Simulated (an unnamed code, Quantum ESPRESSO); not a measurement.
# Mode couplings of ZrTi in the Bh ordering in a second program, part 2 of 4

Each step names its level of theory.

So far. Step 2 (Relaxing tightly for phonons): The largest force is now zero by symmetry and the largest stress component 2.4e-4 GPa. Step 3 (Ground state with pw.x): With these potentials, mesh and smearing the cell is at 0.0060 GPa. The relaxed cell has a = 3.060, c = 4.854 Å (conventional setting).

The structure was built from a prototype and need not be the compound's stable phase.

## (4) Phonons and couplings with ph.x: Gaussian smearing of 0.2 eV

Level of this step: DFT PBEsol, scalar-relativistic, plane waves, GBRV ultrasoft pseudopotentials (Quantum ESPRESSO).

ph.x gives each mode's frequency and linewidth; λ of a mode follows from Gaussian double-delta sums over the k mesh, here at four widths.

Contents of ph.in:

```
phonons and couplings
&INPUTPH
  prefix          = 'x'
  outdir          = './tmp'
  tr2_ph          = 1.0d-15
  fildyn          = 'x.dyn'
  fildvscf        = 'dvscf'
  ldisp           = .true.
  nq1             = 2
  nq2             = 2
  nq3             = 2
  electron_phonon = 'simple'
  el_ph_ngauss    = 0
  el_ph_sigma     = 0.00734986
  el_ph_nsigma    = 4
  alpha_mix(1)    = 0.5
  amass(1)        = 47.867
  amass(2)        = 91.224
/
```

Started as:

```console
> OMP_NUM_THREADS=1 mpirun -n 4 ph.x -nk 4 -in ph.in > ph.x.log
```

Output:

```text
[banner, memory and clock lines left out]
Program PHONON v.7.5

     ./tmp/x.save/

     IMPORTANT: XC functional enforced from input :
     Exchange-correlation= PBESOL
                           (   1   4  10   8   0   0   0)
     Any further DFT definition will be discarded
     Please, verify this is what you really want

     G-vector sticks info

     Check: negative core charge=   -0.000010

     negative rho (up, down):  6.266E-02 0.000E+00
     Reading collected, re-writing distributed wavefunctions in ./tmp/

     Dynamical matrices for ( 2, 2, 2)  uniform grid of q-points
     (   4 q-points):
       N         xq(1)         xq(2)         xq(3)
       1   0.000000000   0.000000000   0.000000000
       2   0.000000000   0.000000000  -0.315203110
       3  -0.000000543  -0.577350269   0.000000000
       4  -0.000000543  -0.577350269  -0.315203110

     Number and degeneracy of irreps per q-point
       N         xq(1)         xq(2)         xq(3)   N irreps
Eigenvectors exchange needed    1    3
Eigenvectors exchange needed    3    4
       1   0.000000000   0.000000000   0.000000000       4
        2   2   1   1
       2   0.000000000   0.000000000  -0.315203110       4
        1   1   2   2
       3  -0.000000543  -0.577350269   0.000000000       6
     No degeneracy
       4  -0.000000543  -0.577350269  -0.315203110       6
     No degeneracy

     Saving dvscf to file. Distribute only q points, not irreducible representations.

     Calculation of q =    0.0000000   0.0000000   0.0000000

     phonons and couplings

     bravais-lattice index     =            0
     lattice parameter (alat)  =       5.7826  a.u.
     unit-cell volume          =     265.6373 (a.u.)^3
     number of atoms/cell      =            2
     number of atomic types    =            2
     kinetic-energy cut-off    =      45.0000  Ry
     charge density cut-off    =     360.0000  Ry
     convergence threshold     =      1.0E-15
     beta                      =       0.5000
     number of iterations used =            4
     Exchange-correlation= PBESOL
                           (   1   4  10   8   0   0   0)

     celldm(1)=    5.78264  celldm(2)=    0.00000  celldm(3)=    0.00000
     celldm(4)=    0.00000  celldm(5)=    0.00000  celldm(6)=    0.00000

     crystal axes: (cart. coord. in units of alat)
               a(1) = (  1.0000 -0.0000  0.0000 )
               a(2) = ( -0.5000  0.8660  0.0000 )
               a(3) = (  0.0000  0.0000  1.5863 )

     reciprocal axes: (cart. coord. in units 2 pi/alat)
               b(1) = (  1.0000  0.5773 -0.0000 )
               b(2) = (  0.0000  1.1547 -0.0000 )
               b(3) = ( -0.0000 -0.0000  0.6304 )

     Atoms inside the unit cell:

     Cartesian axes

     site n.  atom      mass           positions (alat units)
        1  Ti     47.8670   tau(    1) = (    0.00000    0.57735    0.39657  )
        2  Zr     91.2240   tau(    2) = (    0.50000    0.28867    1.18971  )

     Computing dynamical matrix for
                    q = (   0.0000000   0.0000000   0.0000000 )

      7 Sym.Ops. (with q -> -q+G )

     G cutoff =  304.9267  (  30637 G-vectors)     FFT grid: ( 36, 36, 60)
     G cutoff =  152.4633  (  10827 G-vectors)  smooth grid: ( 25, 25, 40)

     number of k points=    36  Gaussian smearing, width (Ry)=  0.0147

     PseudoPot. # 1 for Ti read from file:
     ./pseudo/Ti.upf
     Pseudo is Ultrasoft + core correction, Zval = 12.0
     Using radial grid of  851 points,  6 beta functions with:
                l(1) =   0
                l(2) =   0
                l(3) =   1
                l(4) =   1
                l(5) =   2
                l(6) =   2
     Q(r) pseudized with  6 coefficients,  rinner =    1.000   1.000   1.000
                                                       1.000   1.000

     PseudoPot. # 2 for Zr read from file:
     ./pseudo/Zr.upf
     Pseudo is Ultrasoft + core correction, Zval = 12.0
     Using radial grid of  887 points,  6 beta functions with:
                l(1) =   0
                l(2) =   0
                l(3) =   1
                l(4) =   1
                l(5) =   2
                l(6) =   2
     Q(r) pseudized with  6 coefficients,  rinner =    1.200   1.200   1.200
                                                       1.200   1.200

     Mode symmetry, C_3h (-6)   point group:

     Atomic displacements:
     There are    4 irreducible representations

     Representation     1      2 modes -  To be done

     Representation     2      2 modes -  To be done

     Representation     3      1 modes -  To be done

     Representation     4      1 modes -  To be done

     Alpha used in Ewald sum =   2.8000

     negative rho (up, down):  6.266E-02 0.000E+00

     Representation #   1 modes #   1   2

     Self-consistent Calculation

     Pert. #  1: Fermi energy shift (Ry) =     1.0842E-19    -1.8808E-37
     Pert. #  2: Fermi energy shift (Ry) =    -5.4210E-20     2.5077E-37

      thresh= 1.000E-02 alpha_mix =  0.500 |ddv_scf|^2 =  1.079E-06

     Pert. #  1: Fermi energy shift (Ry) =     1.4456E-19    -1.4694E-39
     Pert. #  2: Fermi energy shift (Ry) =     0.0000E+00    -4.8979E-40

      thresh= 1.039E-04 alpha_mix =  0.500 |ddv_scf|^2 =  3.104E-08

     Pert. #  1: Fermi energy shift (Ry) =     1.4456E-19    -1.2245E-40
     Pert. #  2: Fermi energy shift (Ry) =    -1.4456E-19     0.0000E+00

      thresh= 1.762E-05 alpha_mix =  0.500 |ddv_scf|^2 =  1.449E-09

     Pert. #  1: Fermi energy shift (Ry) =     1.0842E-19     4.5918E-41
     Pert. #  2: Fermi energy shift (Ry) =    -5.4210E-20     1.5306E-41

      thresh= 3.806E-06 alpha_mix =  0.500 |ddv_scf|^2 =  5.871E-12

     Pert. #  1: Fermi energy shift (Ry) =     1.0842E-19    -3.8265E-42
     Pert. #  2: Fermi energy shift (Ry) =    -5.4210E-20    -3.8265E-42

      thresh= 2.423E-07 alpha_mix =  0.500 |ddv_scf|^2 =  5.867E-13

     Pert. #  1: Fermi energy shift (Ry) =     3.6140E-20     1.5306E-41
     Pert. #  2: Fermi energy shift (Ry) =     0.0000E+00    -3.8265E-42

      thresh= 7.659E-08 alpha_mix =  0.500 |ddv_scf|^2 =  3.655E-15

     Pert. #  1: Fermi energy shift (Ry) =     7.2280E-20     1.5306E-41
     Pert. #  2: Fermi energy shift (Ry) =     1.8070E-20    -3.8265E-42

      thresh= 6.045E-09 alpha_mix =  0.500 |ddv_scf|^2 =  6.402E-16

     End of self-consistent calculation

     Convergence has been achieved

     Representation #   2 modes #   3   4

     Self-consistent Calculation

     Pert. #  1: Fermi energy shift (Ry) =     1.1565E-18    -9.4040E-38
     Pert. #  2: Fermi energy shift (Ry) =     2.8912E-19    -9.7958E-39

      thresh= 1.000E-02 alpha_mix =  0.500 |ddv_scf|^2 =  2.753E-06

[...]
1.200   1.200

     atomic species   valence    mass     pseudopotential
     Ti               12.00    47.86700     Ti( 1.00)
     Zr               12.00    91.22400     Zr( 1.00)

      6 Sym. Ops. (no inversion) found

   Cartesian axes

     site n.     atom                  positions (alat units)
         1        Ti     tau(   1) = (   0.0000005   0.5773503   0.3965697  )
         2        Zr     tau(   2) = (   0.5000003   0.2886747   1.1897091  )

     number of k points=   204  Gaussian smearing, width (Ry)=  0.0147

     Number of k-points >= 100: set verbosity='high' to print them.

     Dense  grid:    30637 G-vectors     FFT dimensions: (  36,  36,  60)

     Smooth grid:    10827 G-vectors     FFT dimensions: (  25,  25,  40)

     Check: negative core charge=   -0.000010

     The potential is recalculated from file :
     ./tmp/_ph0/x.q_4/x.save/charge-density

     negative rho (up, down):  6.266E-02 0.000E+00
     Starting wfcs are   23 atomic wfcs

     Band Structure Calculation
     Davidson diagonalization with overlap

     ethr =  4.17E-11,  avg # of iterations = 13.2

     End of band structure calculation

     Number of k-points >= 100: set verbosity='high' to print the bands.

     the Fermi energy is    14.1981 ev

     Writing config to output data dir ./tmp/_ph0/x.q_4/x.save/ :
     XML data file

     phonons and couplings

     bravais-lattice index     =            0
     lattice parameter (alat)  =       5.7826  a.u.
     unit-cell volume          =     265.6373 (a.u.)^3
     number of atoms/cell      =            2
     number of atomic types    =            2
     kinetic-energy cut-off    =      45.0000  Ry
     charge density cut-off    =     360.0000  Ry
     convergence threshold     =      1.0E-15
     beta                      =       0.5000
     number of iterations used =            4
     Exchange-correlation= PBESOL
                           (   1   4  10   8   0   0   0)

     celldm(1)=    5.78264  celldm(2)=    0.00000  celldm(3)=    0.00000
     celldm(4)=    0.00000  celldm(5)=    0.00000  celldm(6)=    0.00000

     crystal axes: (cart. coord. in units of alat)
               a(1) = (  1.0000 -0.0000  0.0000 )
               a(2) = ( -0.5000  0.8660  0.0000 )
               a(3) = (  0.0000  0.0000  1.5863 )

     reciprocal axes: (cart. coord. in units 2 pi/alat)
               b(1) = (  1.0000  0.5773 -0.0000 )
               b(2) = (  0.0000  1.1547 -0.0000 )
               b(3) = ( -0.0000 -0.0000  0.6304 )

     Atoms inside the unit cell:

     Cartesian axes

     site n.  atom      mass           positions (alat units)
        1  Ti     47.8670   tau(    1) = (    0.00000    0.57735    0.39657  )
        2  Zr     91.2240   tau(    2) = (    0.50000    0.28867    1.18971  )

     Computing dynamical matrix for
                    q = (  -0.0000005  -0.5773503  -0.3152031 )

      3 Sym.Ops. (with q -> -q+G )

     G cutoff =  304.9267  (  30637 G-vectors)     FFT grid: ( 36, 36, 60)
     G cutoff =  152.4633  (  10827 G-vectors)  smooth grid: ( 25, 25, 40)

     number of k points=   204  Gaussian smearing, width (Ry)=  0.0147

     PseudoPot. # 1 for Ti read from file:
     ./pseudo/Ti.upf
     Pseudo is Ultrasoft + core correction, Zval = 12.0
     Using radial grid of  851 points,  6 beta functions with:
[...]
l(5) =   2
                l(6) =   2
     Q(r) pseudized with  6 coefficients,  rinner =    1.000   1.000   1.000
                                                       1.000   1.000

     PseudoPot. # 2 for Zr read from file:
     ./pseudo/Zr.upf
     Pseudo is Ultrasoft + core correction, Zval = 12.0
     Using radial grid of  887 points,  6 beta functions with:
                l(1) =   0
                l(2) =   0
                l(3) =   1
                l(4) =   1
                l(5) =   2
                l(6) =   2
     Q(r) pseudized with  6 coefficients,  rinner =    1.200   1.200   1.200
                                                       1.200   1.200

     Atomic displacements:
     There are    6 irreducible representations

     Representation     1      1 modes -  To be done

     Representation     2      1 modes -  To be done

     Representation     3      1 modes -  To be done

     Representation     4      1 modes -  To be done

     Representation     5      1 modes -  To be done

     Representation     6      1 modes -  To be done

     Alpha used in Ewald sum =   2.8000

     negative rho (up, down):  6.266E-02 0.000E+00

     Representation #   1 mode #   1

     Self-consistent Calculation

[...]
End of self-consistent calculation

     Convergence has been achieved

     Representation #   2 mode #   2

     Self-consistent Calculation

[...]
End of self-consistent calculation

     Convergence has been achieved

     Representation #   3 mode #   3

     Self-consistent Calculation

[...]
End of self-consistent calculation

     Convergence has been achieved

     Representation #   4 mode #   4

     Self-consistent Calculation

[...]
End of self-consistent calculation

     Convergence has been achieved

     Representation #   5 mode #   5

     Self-consistent Calculation

[...]
End of self-consistent calculation

     Convergence has been achieved

     Representation #   6 mode #   6

     Self-consistent Calculation

[...]
thresh= 9.817E-04 alpha_mix =  0.500 |ddv_scf|^2 =  4.715E-06

      thresh= 2.171E-04 alpha_mix =  0.500 |ddv_scf|^2 =  1.198E-07

      thresh= 3.461E-05 alpha_mix =  0.500 |ddv_scf|^2 =  2.362E-09

      thresh= 4.860E-06 alpha_mix =  0.500 |ddv_scf|^2 =  5.208E-11

      thresh= 7.217E-07 alpha_mix =  0.500 |ddv_scf|^2 =  9.411E-13

      thresh= 9.701E-08 alpha_mix =  0.500 |ddv_scf|^2 =  5.174E-14

      thresh= 2.275E-08 alpha_mix =  0.500 |ddv_scf|^2 =  4.647E-15

      thresh= 6.817E-09 alpha_mix =  0.500 |ddv_scf|^2 =  4.980E-16

     End of self-consistent calculation

     Convergence has been achieved

     Number of q in the star =    3
     List of q in the star:
          1  -0.000000543  -0.577350269  -0.315203110
          2  -0.499999728   0.288675605  -0.315203110
          3   0.500000272   0.288674664  -0.315203110

     Diagonalizing the dynamical matrix

     q = (   -0.000000543  -0.577350269  -0.315203110 )

 **************************************************************************
     freq (    1) =       3.091199 [THz] =     103.111312 [cm-1]
     freq (    2) =       3.454328 [THz] =     115.223988 [cm-1]
     freq (    3) =       4.612378 [THz] =     153.852377 [cm-1]
     freq (    4) =       5.080282 [THz] =     169.459969 [cm-1]
     freq (    5) =       6.392071 [THz] =     213.216524 [cm-1]
     freq (    6) =       7.155595 [THz] =     238.684958 [cm-1]
 **************************************************************************

     Gaussian Broadening:   0.007 Ry, ngauss=   0
     DOS = 15.040233 states/spin/Ry/Unit Cell at Ef= 14.245800 eV
     double delta at Ef =364.712118
[...]
Gaussian Broadening:   0.015 Ry, ngauss=   0
     DOS = 12.423948 states/spin/Ry/Unit Cell at Ef= 14.198100 eV
     double delta at Ef =232.955174
[...]
Gaussian Broadening:   0.022 Ry, ngauss=   0
     DOS = 14.025188 states/spin/Ry/Unit Cell at Ef= 14.158846 eV
     double delta at Ef =343.738150
[...]
lambda(    5)=  0.0660   gamma=   36.12 GHz
     lambda(    6)=  0.0728   gamma=   49.94 GHz

     Gaussian Broadening:   0.029 Ry, ngauss=   0
     DOS = 15.992122 states/spin/Ry/Unit Cell at Ef= 14.135329 eV
     double delta at Ef =481.859579
     lambda(    1)=  0.1767   gamma=   25.78 GHz
     lambda(    2)=  0.1908   gamma=   34.77 GHz
     lambda(    3)=  0.0582   gamma=   18.90 GHz
     lambda(    4)=  0.1115   gamma=   43.93 GHz
     lambda(    5)=  0.0892   gamma=   55.65 GHz
     lambda(    6)=  0.0760   gamma=   59.47 GHz
```

Numbers from this step:

| Item | Value |
| --- | --- |
| highest frequency, solved or plainly interpolated | 238.7 cm⁻¹ |
| omega log against width | 13.26, 11.61, 12.01, 12.65 meV, at widths 0.1 to 0.4 eV |

As ph.x prints them, no sum rule imposed; at the zone centre the sum is no linewidth. Double-delta sums:

| q1 | q2 | q3 | star | mode | omega (meV) | lambda_q, sigma 0.1 eV | lambda_q, sigma 0.2 eV | lambda_q, sigma 0.3 eV | lambda_q, sigma 0.4 eV | half width at sigma 0.2 (meV) |
| --- | --- | --- | --- | --- | --- | --- | --- | --- | --- | --- |
| 0 | 0 | 0 | 1 | 1 | -1.343 | 0 | 0 | 0 | 0 | 8.27e-5 |
| 0 | 0 | 0 | 1 | 2 | -1.189 | 0 | 0 | 0 | 0 | 8.27e-5 |
| 0 | 0 | 0 | 1 | 3 | -1.189 | 0 | 0 | 0 | 0 | 8.27e-5 |
| 0 | 0 | 0 | 1 | 4 | 10.58 | 1.135 | 0.5473 | 0.4032 | 0.3637 | 0.1756 |
| 0 | 0 | 0 | 1 | 5 | 10.58 | 1.135 | 0.5473 | 0.4032 | 0.3637 | 0.1756 |
| 0 | 0 | 0 | 1 | 6 | 24.61 | 0.3391 | 0.1899 | 0.1996 | 0.1898 | 0.33 |
| 0 | 0 | 0.5 | 1 | 1 | 5.831 | 0.0695 | 0.5649 | 0.4941 | 0.3893 | 0.05509 |
| 0 | 0 | 0.5 | 1 | 2 | 5.831 | 0.0695 | 0.5649 | 0.4941 | 0.3893 | 0.05509 |
| 0 | 0 | 0.5 | 1 | 3 | 10.01 | 1.096 | 0.3644 | 0.2038 | 0.173 | 0.1047 |
| 0 | 0 | 0.5 | 1 | 4 | 10.01 | 1.096 | 0.3644 | 0.2038 | 0.173 | 0.1047 |
| 0 | 0 | 0.5 | 1 | 5 | 17.07 | 0.0508 | 0.0502 | 0.0874 | 0.0983 | 0.04194 |
| 0 | 0 | 0.5 | 1 | 6 | 24.25 | 0.0194 | 0.0401 | 0.0812 | 0.0891 | 0.06766 |
| 0 | 0.5 | 0 | 3 | 1 | 8.316 | 0.5341 | 0.4695 | 0.4385 | 0.4391 | 0.09314 |
| 0 | 0.5 | 0 | 3 | 2 | 9.74 | 0.2248 | 0.2012 | 0.2398 | 0.3041 | 0.05476 |
| 0 | 0.5 | 0 | 3 | 3 | 23.04 | 0.0135 | 0.0223 | 0.0364 | 0.0491 | 0.034 |
| 0 | 0.5 | 0 | 3 | 4 | 24.19 | 0.0916 | 0.0772 | 0.0968 | 0.1233 | 0.1296 |
| 0 | 0.5 | 0 | 3 | 5 | 25.1 | 0.1958 | 0.0974 | 0.0796 | 0.0852 | 0.1759 |
| 0 | 0.5 | 0 | 3 | 6 | 25.33 | 0.0989 | 0.0573 | 0.0706 | 0.0859 | 0.1055 |
| 0 | 0.5 | 0.5 | 3 | 1 | 12.78 | 0.0495 | 0.0764 | 0.1277 | 0.1767 | 0.03581 |
| 0 | 0.5 | 0.5 | 3 | 2 | 14.29 | 0.947 | 0.3858 | 0.2335 | 0.1908 | 0.2259 |
| 0 | 0.5 | 0.5 | 3 | 3 | 19.08 | 0.0082 | 0.0184 | 0.0377 | 0.0582 | 0.01923 |
| 0 | 0.5 | 0.5 | 3 | 4 | 21.01 | 0.1939 | 0.1135 | 0.1032 | 0.1115 | 0.1437 |
| 0 | 0.5 | 0.5 | 3 | 5 | 26.44 | 0.0532 | 0.054 | 0.066 | 0.0892 | 0.1082 |
| 0 | 0.5 | 0.5 | 3 | 6 | 29.59 | 0.1306 | 0.0761 | 0.0728 | 0.076 | 0.1912 |

Mean over the q mesh without its centre; few wavevectors enter, so none of the widths can be taken as converged. Coupling constant λ, lambda against Gaussian width:

| Gaussian width (eV) | coupling constant λ, lambda |
| --- | --- |
| 0.100 | 1.43 |
| 0.200 | 0.985 |
| 0.300 | 0.910 |
| 0.400 | 0.954 |

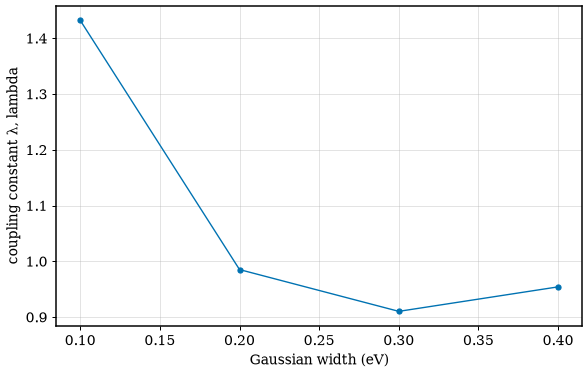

Coupling constant λ, lambda against Gaussian width.

λ runs from 1.43 at 0.1 eV to 0.954 at 0.4 eV.

[end of part 2 of 4]

[Logs are printed without paths, hosts, clocks, repeated set-up lines and the standing remarks that a program may print on its own settings, such as how far it seeks lower states.]

[Hosts, paths, dates, database ids (printed as entryN), source tags and the programs' standing remarks are cut or masked in the printed files.]
